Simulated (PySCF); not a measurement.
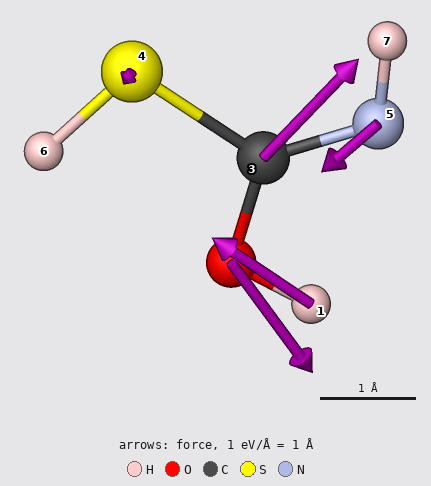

Starting geometry of CH3NOS with the computed forces as purple arrows. Style: ball-and-stick. Shown from a free direction.



Level of theory: RKS PBE0-D4/def2-TZVP, density fitting in PySCF. 

Is this structure relaxed? If not, where do the atoms go?

It isn't relaxed: the largest force vector, on the O atom, is 1.63 eV/Å. The final displacements follow the starting forces only in part (cosine between the two patterns 0.46). Over 4 geometry steps the energy falls by 0.95 kcal/mol. The largest move after the best rigid fit is that of an H atom, 0.043 Å. Largest moves by element: H 0.043 Å, C 0.019 Å, S 0.018 Å, N 0.016 Å, O 0.005 Å. Among the contacts that change: H–O 0.998 → 0.968 Å, C–O 1.320 → 1.341 Å, C–N 1.272 → 1.259 Å. Among the angles between lasting bonds that change: S–C–N 123.8° → 126.3°.

The PBE0-D4/def2-TZVP relaxation behind this (7 atoms in its input) took 30 s of wall time on 4 threads of Arm Neoverse V2. The host was shared with other jobs, which can slow a run.
